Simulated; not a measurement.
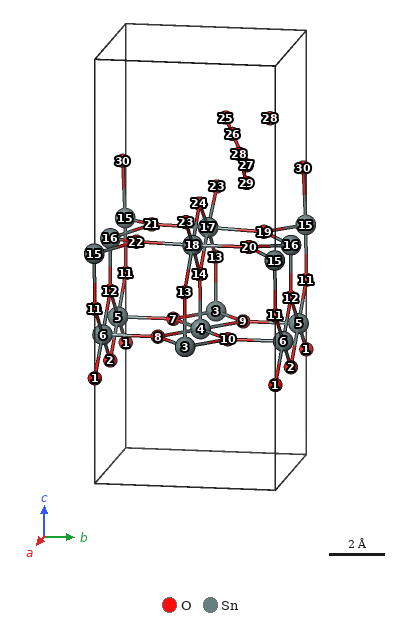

**Figure 1.** The input geometry (ball-and-stick view of the cell of the calculation, with the vacuum cut short, seen slightly off an axis; atoms are numbered from 1 in the order of the input).

**Run report: Sn4O11, single-point calculation (part 1 of 2)**

System: Sn4O11 (slab, 30 atoms in the cell).
Method: DFT PBE+D3(BJ), scalar-relativistic, plane waves, PAW, no spin polarisation.

The structure derives from an entry of the Crystallography Open Database. It belongs to a series of runs on one base structure; here: the whole at its places in the relaxed adsorbed structure. Figures and captions count atoms from 1; the log counts them from 0 in places.

What the program printed:
```
Engine: dft, x86_64-unknown-linux-gnu
Pseudopotentials: kind: paw
Pseudopotential: O, paw, valence charge 6, recommended cutoff 420 eV (normal), O.paw
Pseudopotential: Sn, paw, valence charge 14, recommended cutoff 420 eV (normal), Sn.paw
Functional definition: PBE
  parameter kappa = 0.804
  parameter beta = 0.06672455060314922
  exchange = pbe_x(kappa = kappa, mu = beta*pi^2/3)
  correlation = pbe_c(beta = beta)
Crystal: 30 atoms, lattice volume = 1148.338 Å³
Basis set: ecut = 420 eV, 22517 PW (Γ), exchange–correlation on 90×96×360 points (8 copies of the dense FFT grid, shifted against one another)
Bands: 152, of which v1, the nominal top of the filled ones, is band 122 counted from 1 (121 counted from 0)
Symmetry: 1 space group operations
Space group: P1 (ITA 1), of the structure as read, at distance tolerance 1.0e-4 Å
k-points: 4 of 6 (time reversal used)
Non-local potential: O, projectors of the file, l = 0: 2, l = 1: 2, l = 2: 1
Non-local potential: Sn, projectors of the file, l = 0: 2, l = 1: 2, l = 2: 2, l = 3: 2
PAW form: soft (Blöchl's): semilocal exchange-correlation on the pseudo side does not see the compensation charge
PAW one-centre angular grid: O, 110 points (default); XC on 64 Gauss nodes
PAW one-centre angular grid: Sn, 590 points (default); XC on 64 Gauss nodes
Initial density: superposition of atomic densities (neutral atoms: chi_scale 0, normalization atom), corrected by the library's trained network
Initial wavefunctions: pseudopotential atomic-orbital guess
Functional: x = pbe(κ = 0.804, μ = 0.2195149727645171), c = pbe(β = 0.06672455060314922)
SCF iter   1: F=—  HF=-60657.449823 eV  |F-HF|=—  |Δ(HF+E_count)|=         —  Δρ=7.90e-3  dr2=7.94e-1  ethr=1.77e-3  p=-0.117 e·Å  D=-1.84e-2 V/Å  ΔV_dip=0.48 eV  dr2_dipole=5.41e-2  V_vac-E_F(+/−)=6.95/6.47 eV  ⟨swp⟩=7.0  Hψ=2667  notcnv=0  defer=62
efield: sawtooth ramp at fractional position 0.9571 (placed from the atoms, in the widest stretch of the axis that holds none; the zero of the levels goes with the place), width 0.0400; the density the first Hamiltonian is built on has a dipole p = -0.117 e·Å; the dipole correction subtracts the counter field D = -1.84e-2 V/Å, which shifts the + side's vacuum level by +0.48 eV against the − side's; the planar-averaged density in the ramp window peaks in size at 2.5e-6 e/Å³
preconditioner: auto → Resta (q_TF=auto, 2.108 Å⁻¹)  ε∞=1.9  [insulator: Δε(μ)=0.711 eV  Ē_g=17.576 eV  σ=0.050 eV  W_gap=1.00  n_scr=172 (ndim 8)  ℏωp=17.1 eV  f_vac=0.647  D(μ)=0.00/eV (n_scr^D=0)  ε∞_Penn≈1.9  vacuum switching on, ρ_ref=2.2e-2 e/Å³]
SCF iter   2: F=—  HF=-60658.550174 eV  |F-HF|=—  |Δ(HF+E_count)|=    1.10e0  Δρ=4.19e-2  dr2=6.19e1  ethr=3.25e-4  p=0.123 e·Å  D=1.94e-2 V/Å  ΔV_dip=-0.51 eV  dr2_dipole=1.91e1  V_vac-E_F(+/−)=6.22/6.73 eV  ⟨swp⟩=3.0  Hψ=1219  notcnv=0  defer=100  recentre
preconditioner: auto → LDOS  [metal: Δε(μ)=0.022 eV  Ē_g=17.583 eV  σ=0.050 eV  W_gap=0.24  n_scr=172 (ndim 8)  ℏωp=17.1 eV  f_vac=0.647  D(μ)=18.41/eV (n_scr^D=94)  β→1.0]
SCF iter   3: F=—  HF=-60657.429503 eV  |F-HF|=—  |Δ(HF+E_count)|=    1.12e0  Δρ=6.51e-3  dr2=6.07e-1  ethr=3.25e-4  p=-0.153 e·Å  D=-2.41e-2 V/Å  ΔV_dip=0.63 eV  dr2_dipole=9.99e-2  V_vac-E_F(+/−)=7.07/6.44 eV  ⟨swp⟩=3.0  Hψ=1213  notcnv=0  defer=82
SCF iter   4: F=—  HF=-60657.388349 eV  |F-HF|=—  |Δ(HF+E_count)|=   4.12e-2  Δρ=4.49e-3  dr2=3.57e-1  ethr=2.49e-4  p=-0.138 e·Å  D=-2.17e-2 V/Å  ΔV_dip=0.57 eV  dr2_dipole=7.75e-2  V_vac-E_F(+/−)=7.05/6.48 eV  ⟨swp⟩=2.0  Hψ=663  notcnv=0  defer=93
SCF iter   5: F=—  HF=-60657.366305 eV  |F-HF|=—  |Δ(HF+E_count)|=   2.20e-2  Δρ=2.71e-3  dr2=2.15e-1  ethr=1.46e-4  p=-0.120 e·Å  D=-1.89e-2 V/Å  ΔV_dip=0.50 eV  dr2_dipole=7.79e-2  V_vac-E_F(+/−)=7.03/6.54 eV  ⟨swp⟩=2.0  Hψ=519  notcnv=0  defer=93
SCF iter   6: F=—  HF=-60657.346426 eV  |F-HF|=—  |Δ(HF+E_count)|=   1.99e-2  Δρ=1.80e-3  dr2=1.05e-1  ethr=8.82e-5  p=-0.067 e·Å  D=-1.05e-2 V/Å  ΔV_dip=0.28 eV  dr2_dipole=3.22e-2  V_vac-E_F(+/−)=6.86/6.59 eV  ⟨swp⟩=1.0  Hψ=508  notcnv=0  defer=93
SCF iter   7: F=—  HF=-60657.339161 eV  |F-HF|=—  |Δ(HF+E_count)|=   7.26e-3  Δρ=1.37e-3  dr2=6.92e-2  ethr=4.30e-5  p=-0.045 e·Å  D=-7.15e-3 V/Å  ΔV_dip=0.19 eV  dr2_dipole=2.37e-2  V_vac-E_F(+/−)=6.79/6.61 eV  ⟨swp⟩=1.0  Hψ=700  notcnv=0  defer=100
SCF iter   8: F=—  HF=-60657.333019 eV  |F-HF|=—  |Δ(HF+E_count)|=   6.14e-3  Δρ=1.03e-3  dr2=4.09e-2  ethr=2.84e-5  p=-0.024 e·Å  D=-3.71e-3 V/Å  ΔV_dip=0.10 eV  dr2_dipole=1.40e-2  V_vac-E_F(+/−)=6.73/6.63 eV  ⟨swp⟩=1.0  Hψ=508  notcnv=0  defer=100
SCF iter   9: F=—  HF=-60657.327852 eV  |F-HF|=—  |Δ(HF+E_count)|=   5.17e-3  Δρ=6.54e-4  dr2=1.61e-2  ethr=1.68e-5  p=0.002 e·Å  D=3.02e-4 V/Å  ΔV_dip=-0.01 eV  dr2_dipole=5.09e-3  V_vac-E_F(+/−)=6.66/6.67 eV  ⟨swp⟩=1.2  Hψ=509  notcnv=0  defer=100
SCF iter  10: F=—  HF=-60657.324896 eV  |F-HF|=—  |Δ(HF+E_count)|=   2.96e-3  Δρ=1.91e-4  dr2=6.53e-4  ethr=6.59e-6  p=0.034 e·Å  D=5.29e-3 V/Å  ΔV_dip=-0.14 eV  dr2_dipole=5.24e-5  V_vac-E_F(+/−)=6.59/6.72 eV  ⟨swp⟩=2.0  Hψ=671  notcnv=0  defer=100
SCF iter  11: F=—  HF=-60657.324809 eV  |F-HF|=—  |Δ(HF+E_count)|=   8.66e-5  Δρ=6.80e-5  dr2=3.84e-5  ethr=2.67e-7  p=0.038 e·Å  D=5.97e-3 V/Å  ΔV_dip=-0.16 eV  dr2_dipole=1.23e-7  V_vac-E_F(+/−)=6.58/6.73 eV  ⟨swp⟩=2.0  Hψ=930  notcnv=0  defer=100
SCF iter  12: F=—  HF=-60657.324256 eV  |F-HF|=—  |Δ(HF+E_count)|=   5.53e-4  Δρ=3.39e-5  dr2=1.50e-5  ethr=1.57e-8  p=0.037 e·Å  D=5.80e-3 V/Å  ΔV_dip=-0.15 eV  dr2_dipole=2.08e-6  V_vac-E_F(+/−)=6.58/6.73 eV  ⟨swp⟩=2.0  Hψ=986  notcnv=0  defer=100
SCF iter  13: F=—  HF=-60657.324273 eV  |F-HF|=—  |Δ(HF+E_count)|=   1.63e-5  Δρ=1.45e-5  dr2=2.29e-6  ethr=6.15e-9  p=0.037 e·Å  D=5.89e-3 V/Å  ΔV_dip=-0.15 eV  dr2_dipole=1.08e-8  V_vac-E_F(+/−)=6.58/6.73 eV  ⟨swp⟩=2.0  Hψ=787  notcnv=0  defer=100
SCF iter  14: F=—  HF=-60657.324279 eV  |F-HF|=—  |Δ(HF+E_count)|=   6.08e-6  Δρ=7.84e-6  dr2=9.23e-7  ethr=9.40e-10  p=0.038 e·Å  D=5.92e-3 V/Å  ΔV_dip=-0.16 eV  dr2_dipole=6.86e-8  V_vac-E_F(+/−)=6.58/6.73 eV  ⟨swp⟩=2.0  Hψ=782  notcnv=0  defer=100
SCF iter  15: F=—  HF=-60657.324281 eV  |F-HF|=—  |Δ(HF+E_count)|=   2.12e-6  Δρ=5.43e-6  dr2=4.40e-7  ethr=3.78e-10  p=0.037 e·Å  D=5.90e-3 V/Å  ΔV_dip=-0.15 eV  dr2_dipole=4.76e-9  V_vac-E_F(+/−)=6.58/6.73 eV  ⟨swp⟩=2.0  Hψ=659  notcnv=0  defer=100
SCF iter  16: F=—  HF=-60657.324282 eV  |F-HF|=—  |Δ(HF+E_count)|=   8.38e-7  Δρ=3.50e-6  dr2=1.81e-7  ethr=1.80e-10  p=0.037 e·Å  D=5.90e-3 V/Å  ΔV_dip=-0.15 eV  dr2_dipole=1.33e-9  V_vac-E_F(+/−)=6.58/6.73 eV  ⟨swp⟩=2.0  Hψ=644  notcnv=0  defer=100
SCF iter  17: F=-60657.324283 eV  HF=-60657.324282 eV  |F-HF|=7.47e-7  |Δ(HF+E_count)|=   3.59e-7  Δρ=1.99e-6  dr2=4.99e-8  ethr=4.10e-11  p=0.037 e·Å  D=5.90e-3 V/Å  ΔV_dip=-0.15 eV  dr2_dipole=1.03e-9  V_vac-E_F(+/−)=6.58/6.73 eV  ⟨swp⟩=24.0  Hψ=3656  notcnv=0
SCF 1 converged in 17 iterations: F = -60657.324283 eV  dr2 = 4.99e-8
  greatest PAW one-centre occupation: 0.996 electrons in one spin orbital (limit 2), on the Sn atom at site 15 (counted from 0), in its partial waves of l = 2
```

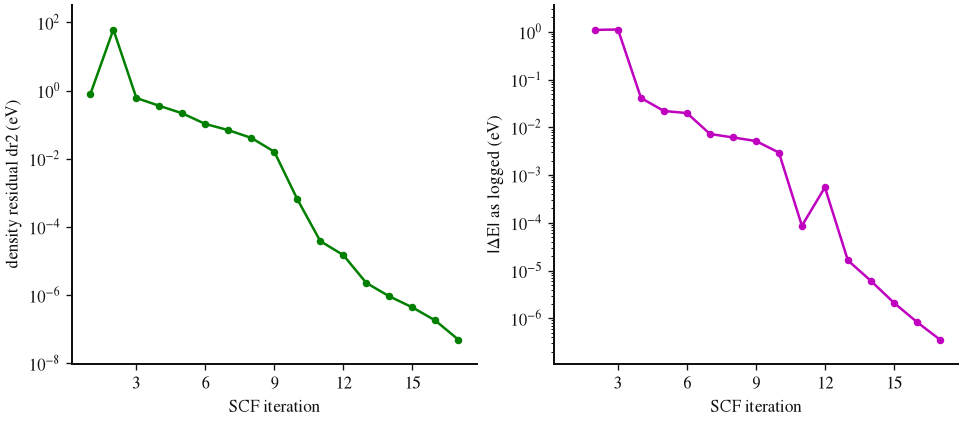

**Figure 2.** Convergence of the self-consistent field: density residual dr2 and size of the energy change against the SCF iteration. The residual comes down, with one marked jump up, by a factor of about 80, at step 2.

```
SCF converged after 17 iterations
Free energy (F): -60657.324283 eV
Harris-Foulkes:  -60657.324282 eV  (|F-HF|=7.47e-7)
Internal energy: -60657.324159 eV  (E = F + TS)
E sigma→0 (E₀):  -60657.324221 eV
Entropy (-TS):   -0.000124 eV (-0.004 meV/atom)
Fermi energy:    -1.867553 eV
Dipole field:    D = 0.005885 V/Å  (p = 0.037346 e·Å, saw-weighted, corrected)
Work function:   Φ+ = 6.5761 eV   Φ− = 6.7304 eV
Levels:          The Fermi level and band energies are counted from a zero that moves with the ramp; work functions are not
--- Per-component energies (eV) ---
  E_band       = -3380.955961
  E_kinetic    = 5330.378880
  E_local      = -261677.748969  (includes V_loc(G=0)·N_el)
  E_nonlocal   = 822.267875
  E_hartree    = 129342.386154
  E_xc         = -4645.678373
  E_vxc        = -2796.441879  (∫ρ·V_xc dr)
  E_paw        = -36642.270961  (= ΣΔE_a)
  E_vpaw       = -3745.306947  (= ΣTr[D̂ρ^β])
  E_aug_tail   = 0.052533  (compensation charges beyond the density's cutoff)
  E_efield     = 0.000110  (sawtooth field / dipole correction)
  E_vefield    = 1.061867  (∫n·V_field dr)
  E_ewald      = 106817.275289
  E_disp       = -3.986696  (pairwise vdW)
  E_smearing   = -0.000124  (= −TS)
  E_closure    = -0.000000  (closes the sum)
  Σ components = -60657.324283   (vs F -60657.324283, Δ=0.00e0)
--- Forces (eV/Å), atoms counted from 1 ---
  atom   1  O      0.00379305    -0.01034115     1.09772874
  atom   2  O     -0.00276629    -0.01191236     1.13775607
  atom   3  Sn    -0.00825802    -0.03938829     2.21724960
  atom   4  Sn     0.00944389    -0.04168227     2.26261129
  atom   5  Sn    -0.09154532     0.00220607    -2.89983950
  atom   6  Sn     0.09299814     0.02260356    -2.91789208
  atom   7  O      0.02662673     1.23327158    -0.73314960
  atom   8  O     -0.02671450     1.23122543    -0.74919232
  atom   9  O      0.03206328    -1.24473704    -0.70504227
  atom  10  O     -0.03231718    -1.22967919    -0.70032665
  atom  11  O     -0.06349483     0.02182753     1.50252772
  atom  12  O      0.05837921     0.06407090     0.49938819
  atom  13  O      0.00135355     0.00237390    -0.00236216
  atom  14  O     -0.00101166     0.00051914     0.00348138
  atom  15  Sn    -0.00616594    -0.00200473    -0.00664112
  atom  16  Sn     0.00358825     0.00464181     0.00077901
  atom  17  Sn    -0.00209274    -0.00580678    -0.00798455
  atom  18  Sn     0.00008931     0.00105941     0.00071262
  atom  19  O      0.00211322     0.00010652     0.00362271
  atom  20  O      0.00417327    -0.00091950     0.00048642
  atom  21  O     -0.00458166     0.00496656    -0.00212952
  atom  22  O      0.00213705    -0.00005572    -0.00419352
  atom  23  O     -0.00166016     0.00459590     0.00434224
  atom  24  O     -0.00046633    -0.00010151     0.00212374
  atom  25  O      0.00856129    -0.00523515    -0.00258060
  atom  26  O     -0.02513658     0.01155432    -0.02951913
  atom  27  O      0.00473708    -0.02128537     0.03181366
  atom  28  O      0.00669105     0.00598528     0.00602125
  atom  29  O      0.01089190     0.00602417    -0.01554158
  atom  30  O     -0.00137794    -0.00385655     0.00574692
  max |Σ_I F_I| component: 5.11e-5 eV/Å
--- Band table (eV) ---
  k-point 0: bands = ["-29.5640", "-29.1398", "-24.1118", "-24.0692", "-23.7884", "-23.7531", "-23.6283", "-23.4229", "-23.4206", "-23.4061", "-23.3975", "-23.3899", "-23.3644", "-23.3194", "-23.2192", "-23.0913", "-23.0497", "-23.0339", "-23.0285", "-22.8903", "-22.8887", "-22.8400", "-22.8300", "-22.8235", "-22.7485", "-22.7073", "-22.6763", "-22.5826", "-22.5639", "-22.2858", "-22.2046", "-22.1842", "-22.1671", "-22.1636", "-22.1539", "-22.1325", "-22.0970", "-22.0794", "-22.0724", "-22.0674", "-22.0595", "-22.0063", "-21.9848", "-21.8981", "-21.1221", "-20.1960", "-20.1876", "-20.0526", "-19.8373", "-19.7725", "-19.5297", "-19.3509", "-19.1174", "-18.8664", "-18.6014", "-18.4060", "-18.2270", "-17.5661", "-17.2863", "-16.7363", "-15.6036", "-14.7896", "-10.8447", "-10.4004", "-10.0983", "-10.0418", "-10.0224", "-9.9717", "-9.8182", "-9.6287", "-9.5855", "-9.5093", "-9.3619", "-8.6263", "-7.7299", "-7.5732", "-7.1342", "-6.9840", "-6.6771", "-6.5217", "-6.3946", "-6.2409", "-6.2234", "-6.0139", "-6.0068", "-5.8088", "-5.5941", "-5.4159", "-5.3262", "-5.3042", "-5.2772", "-5.1161", "-4.9915", "-4.8668", "-4.7518", "-4.5314", "-4.4858", "-4.4421", "-4.3487", "-4.3122", "-4.2097", "-4.1555", "-4.1167", "-4.0162", "-3.9799", "-3.8489", "-3.7727", "-3.7382", "-3.6280", "-3.5283", "-3.4035", "-3.3131", "-3.2119", "-3.0742", "-2.9836", "-2.8082", "-2.6476", "-2.5479", "-2.5032", "-2.4186", "-2.0635", "-1.9889", "-1.7609", "-1.4778", "-0.9993", "-0.2891", "0.1490", "1.8176", "1.9125", "2.1762", "2.5627", "2.7932", "3.2816", "3.4846", "3.7288", "3.9510", "4.0682", "4.0816", "4.3252", "4.4059", "4.6984", "4.8231", "4.9690", "5.2893", "5.6165", "5.8425", "6.1855", "6.4348", "6.5068", "6.7387", "6.9375", "6.9999"]
```

Time and hardware: the PBE+D3(BJ) single point behind this (30 atoms in its input) needed 32 s of wall time on 4 threads of Intel Xeon Platinum 8488C (Sapphire Rapids), with a peak memory of 2.7 GiB. The command was `dft run input.yaml --threads 4 --pin off --max-ram 10240MiB --backend cpu --events-out ev --progress --plain --runs-dir out`. The host was shared, and the program was a development build.
